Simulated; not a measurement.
# Electrostatic potential of Fe(100)-(3x1)-Cu, top site

A slab of Fe(100)-(3x1)-Cu, top site between vacuum on both sides (LDA, 8 × 20 k-points in the plane). The curve is the electrostatic potential energy of an electron, averaged over planes parallel to the surface; zero is the Fermi level.

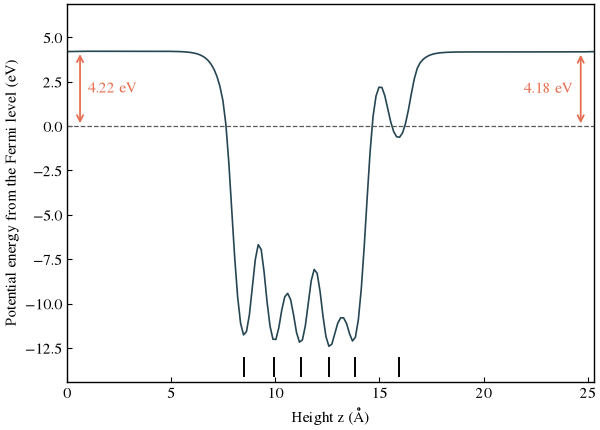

Away from the slab the potential is flat, and its height above the Fermi level is the work function: 4.18 eV on the upper face and 4.22 eV on the lower one. The difference of 0.04 eV is the step that the slab's dipole makes between its two sides. The ticks at the foot mark the six atomic layers, 7.4 Å from the first to the last. Near the atoms the curve depends on how their cores are smoothed; only its flat parts count here. With so few layers the work function can still change by about a tenth of an eV as the slab grows.

Values given without a source come from calculations.

Run time: 14 min on 4 threads of Intel Xeon Platinum 8559C (Emerald Rapids), shared host (SCF and DOS, LDA, spin-polarised, Fe15Cu, 16 atoms, k-mesh 8×20×1, cutoff 420 eV).
